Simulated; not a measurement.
A series of runs on Te2Mo (2H monolayer).

The cell holds 3 atoms: 1 Mo and 2 Te. Its edges and angles: a = 3.555 Å, b = 3.555 Å, c = 30.400 Å, α = 90.0°, β = 90.0°, γ = 120.0°. Vacuum lies along c.

```xyz
3
Lattice="3.5552 0.0000 0.0000 -1.7776 3.0789 0.0000 0.0000 0.0000 30.4000" Properties=species:S:1:pos:R:3
Mo    0.0000    2.0526   15.2000
Te    1.7776    1.0263   17.0077
Te    1.7776    1.0263   13.3923
```

The structure was relaxed with PBE. The runs that relaxed it are not among those shown. Spin-orbit coupling is left out unless a run names it. PAW set soft_1, made with PBE.

G0W0 on PBE, 9×9×1 mesh, default PAW files, bands and screening cutoff raised together. Program: an electronic-structure code.

| run | 1000 / bands | G0W0 gap (eV) |
| --- | --- | --- |
| 1624 bands, 165 eV | 0.6158 | 1.601 |
| 894 bands, 110 eV | 1.119 | 1.603 |
| 166 bands, 33 eV | 6.024 | 1.579 |

Fit the values against 1000 / bands by a straight line and predict the withheld run, 428 bands, 66 eV (1000 / bands = 2.336). How good is the prediction?

Least squares: the means are x = 2.586 and y = 1.594 eV; Σ(x − x̄)(y − ȳ) = -0.07868 and Σ(x − x̄)² = 17.86, so the slope is -0.004407.

G0W0: 1.605 −0.00441 x eV, with an r.m.s. residual of 0.002 eV. It predicts 1.595 eV; the run gave 1.597 eV, a miss of +0.002 eV, 8 % of the range of the series.

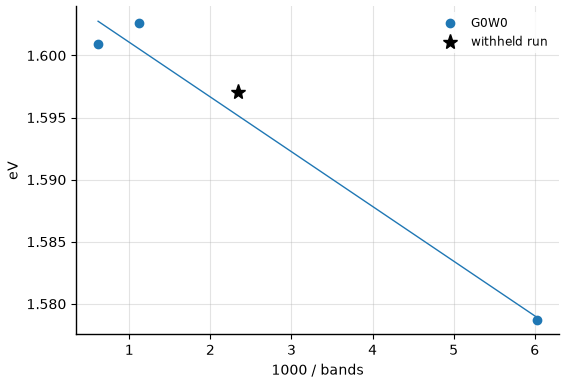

The fit and the withheld run.

The intercept estimates the gap at the basis limit on this mesh.

Limits: not at the basis limit; coarse mesh for a sheet; no spin-orbit coupling.

[Paths, hosts, dates, memory and timing lines, banners, echoed tables and standing remarks are left out of the program output.]

Measured cost of this study's runs, whether or not they are used above (G0W0, PBE, Te2Mo, 3 atoms, k-mesh 9×9×1, cutoff 420 eV, contour deformation), all on 1 × NVIDIA H100 80GB HBM3 (shared by up to 6 runs) with 3 threads of AMD EPYC 7R13 (Zen 3), shared host:

| empty bands | screening cutoff | wall time |
| --- | --- | --- |
| 871 | 110 eV | 2.5 min |
| 405 | 66 eV | 81 s |
| 143 | 33 eV | 39 s |
| 1601 | 165 eV | 6 min |

[Logs are printed without paths, hosts, clocks, repeated set-up lines and the standing remarks that a program may print on its own settings, such as how far it seeks lower states.]

[Runs of the session that timed out or met a known fault of the program may be left out.]

[Cells called generated may have been cut or substituted from an entry of the Crystallography Open Database or the Materials Project.]

[Hosts, paths, dates, database ids (printed as entryN), source tags and the programs' standing remarks are cut or masked in the printed files.]
